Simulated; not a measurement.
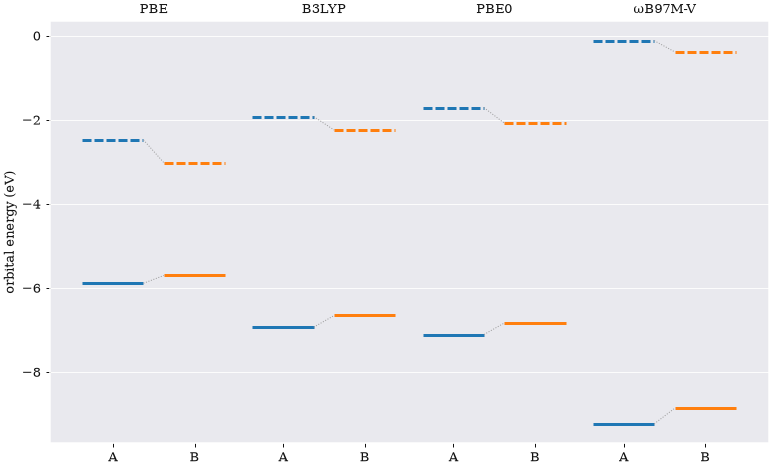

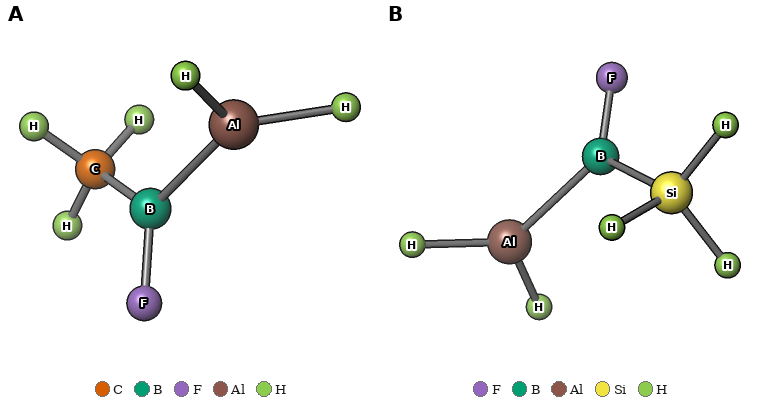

One change: A, CH₅AlBF (SMILES C[B](F)[AlH2]), becomes B, AlBSiH₅F (SMILES F[B]([AlH2])[SiH3]). CH₃ on B is replaced by SiH₃. HOMO (solid) and LUMO (dashed) computed in def2-TZVPP at PBE0-D4/def2-TZVP geometries, both minima by their frequencies, gas phase.

Q: What does the change do to HOMO and LUMO?

A: PBE: the HOMO rises by 0.19 eV, the LUMO falls by 0.54 eV, and the separation goes from 3.41 to 2.68 eV. B3LYP: the HOMO rises by 0.28 eV, the LUMO falls by 0.32 eV, and the separation goes from 5.01 to 4.41 eV. PBE0: the HOMO rises by 0.28 eV, the LUMO falls by 0.37 eV, and the separation goes from 5.40 to 4.75 eV. ωB97M-V: the HOMO rises by 0.37 eV, the LUMO falls by 0.27 eV, and the separation goes from 9.12 to 8.48 eV.

Q: Do the functionals agree on the effect?

A: They agree on the direction for both levels; the HOMO shift lies between 0.19 and 0.37 eV and the LUMO shift between −0.54 and −0.27 eV, while the separations themselves differ by up to 5.8 eV between functionals.
